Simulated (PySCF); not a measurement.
# GeSe (SMILES [Ge-]#[Se+]) at FCI/STO-6G

Aim: the vertical ionisation energy of GeSe at FCI/STO-6G, from 2 runs. The job is set up through a Python script.

The calculation is run with PySCF 2.14.0.

### 1 Starting point

GeSe: 2 atoms, total charge 0, spin state singlet. As SMILES, `[Ge-]#[Se+]`. Geometry: the measured bond length.

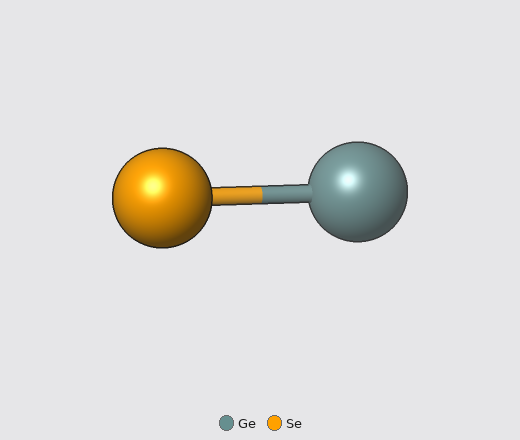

The structure, seen from a chosen angle (germanium teal, selenium orange).

### 2 A single-point energy at FCI/STO-6G

job.py

```python
from pyscf import gto, scf, mcscf

molecule = gto.M(
    atom='''
Ge     0.000000     0.000000     0.000000
Se     0.000000     0.000000     4.033864
''',
    basis='sto-6g',
    unit='bohr',
    max_memory=1860,
    verbose=3,
)

myscf = scf.RHF(molecule)
myscf.conv_tol = 1e-10
myscf.kernel()
if not myscf.converged:
    myscf = myscf.newton().run(myscf.mo_coeff, myscf.mo_occ)

cas = mcscf.CASCI(myscf, myscf.mo_coeff.shape[-1] - 18, (molecule.nelec[0] - 18, molecule.nelec[1] - 18))  # full CI above the frozen core
cas.fix_spin_(ss=0.0)
cas.kernel()
e_tot = cas.e_tot
print('E(%s) = %.9f' % ('FCI', e_tot))
```

Run with:

```console
$ OMP_NUM_THREADS=1 python job.py
```

Standard output:

```text
converged SCF energy = -4451.96404828366
CASCI E = -4452.05287844169  E(CI) = -275.316644694954  S^2 = 0.0000000
E(FCI) = -4452.052878442
```

Run time: 61 s. Hardware: 1 thread of Arm Neoverse V1, shared host; peak memory 0.26 GiB.

### 3 The doublet cation at the same level

input.py

```python
from pyscf import gto, scf, mcscf

mol = gto.M(
    atom='Ge 0.000000 0.000000 0.000000; Se 0.000000 0.000000 2.134629',
    verbose=3,
    charge=1,
    basis='sto-6g',
    max_memory=1860,
    spin=1,
)

calc0 = scf.ROHF(mol)
calc0.conv_tol = 1e-10
calc0.kernel()
if not calc0.converged:
    calc0 = calc0.newton().run(calc0.mo_coeff, calc0.mo_occ)

cas = mcscf.CASCI(calc0, calc0.mo_coeff.shape[-1] - 18, (mol.nelec[0] - 18, mol.nelec[1] - 18))  # full CI above the frozen core
cas.fix_spin_(ss=0.75)
cas.kernel()
etot = cas.e_tot
print(f'total energy: {etot:.8f} hartree')
```

Run with:

```console
$ OMP_NUM_THREADS=1 python input.py
```

Standard output:

```text
converged SCF energy = -4451.71039213565
CASCI E = -4451.81974071100  E(CI) = -275.056959431700  S^2 = 0.7500000
total energy: -4451.81974071 hartree
```

It took 5.2 min on 1 thread of Arm Neoverse V1, shared host; peak memory 0.67 GiB.

### 4 Summary of results

Level: FCI/STO-6G, 18 core orbitals frozen.

| quantity | value |
| --- | --- |
| singlet GeSe: total energy | -4452.05288 Eh |
| singlet GeSe: dipole moment (Hartree–Fock density) | 2.73 D |
| singlet GeSe: HOMO energy (Hartree–Fock orbitals) | -6.77 eV |
| singlet GeSe: LUMO energy (Hartree–Fock orbitals) | 4.44 eV |
| singlet GeSe: HOMO–LUMO gap (Hartree–Fock orbitals) | 11.21 eV |
| singlet GeSe: correlation energy (18 core orbitals frozen) | -88.8 mEh |
| doublet cation: total energy | -4451.81974 Eh |
| doublet cation: correlation energy (18 core orbitals frozen) | -109.3 mEh |
| vertical ionisation energy (to the doublet cation) | 6.344 eV |

**Reading.** The vertical ionisation energy comes to 6.34 eV (146 kcal/mol).
